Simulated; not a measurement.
# Single-point calculation of TiO (charge +1)

System: TiO, charge +1, multiplicity 2.
Method: UKS PBE-D4/def2-TZVPP.

The geometry comes from this level: PBE0-D4/def2-TZVPP.

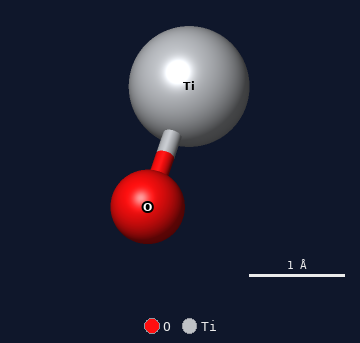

Fig. 1: The structure as given in the input (ball-and-stick view, seen at an oblique angle). Sticks mark near contacts. Bond lengths as drawn: O–Ti 1.55 Å.

Input file:
```yaml
crystal:
  periodic: [false, false, false]
  atoms:
    - { symbol: O, position_ang: [0.0, 0.0, 0.06145622] }
    - { symbol: Ti, position_ang: [0.0, 0.0, 1.61642378] }
magnetization:
  spin_polarized: true
  initial_magnetization: 1
total_charge: 1
basis:
  gaussian: { orbitals: def2-TZVPP }
hamiltonian:
  xc: pbe
  dispersion: d4
```

Command:
```bash
dft run input.yaml --threads 2 --pin off --max-ram 5120MiB --backend cpu --events-out ev --progress --plain --runs-dir out
```

The program's output:
```
Engine: dft, aarch64-unknown-linux-gnu
Functional definition: PBE
  parameter kappa = 0.804
  parameter beta = 0.06672455060314922
  exchange = pbe_x(kappa = kappa, mu = beta*pi^2/3)
  correlation = pbe_c(beta = beta)
583 factors; their error is unknown
mean field evaluation 1: about -25108.3132 eV, gradient 1.0e2 eV
mean field evaluation 2: about -24671.9039 eV, gradient 2.7e2 eV
mean field evaluation 4: about -25140.4043 eV, gradient 4.5e1 eV
mean field evaluation 8: about -25147.6958 eV, gradient 3.2e0 eV
mean field evaluation 16: about -25147.7298 eV, gradient 7.8e-4 eV
mean field evaluation 32: about -25145.1784 eV, gradient 1.7e1 eV
mean field -25147.72981395 eV, -924.1620249193 hartree, gradient 2.4e-6 eV, S^2 0.756403; 4 other end points of the search recorded, 0 dependent functions left out
reference -25147.72985561 eV, -924.1620264501 hartree; 15, 14 occupied and 80, 81 virtual orbitals, 583 factors
Total energy: -25147.76238584 eV, -924.1632219142 hartree
```

Key numbers:

```tsv
quantity	value
outcome	converged
total energy	−25147.7624 eV
mean-field energy	−25147.7299 eV
⟨S²⟩	0.756
SCF solution under orbital rotations	stable
hardware	2 threads of Arm Neoverse N1, 98 GiB of memory available, shared host
wall time	7.4 s (CPU time 14 s)
peak memory	0.16 GiB
```
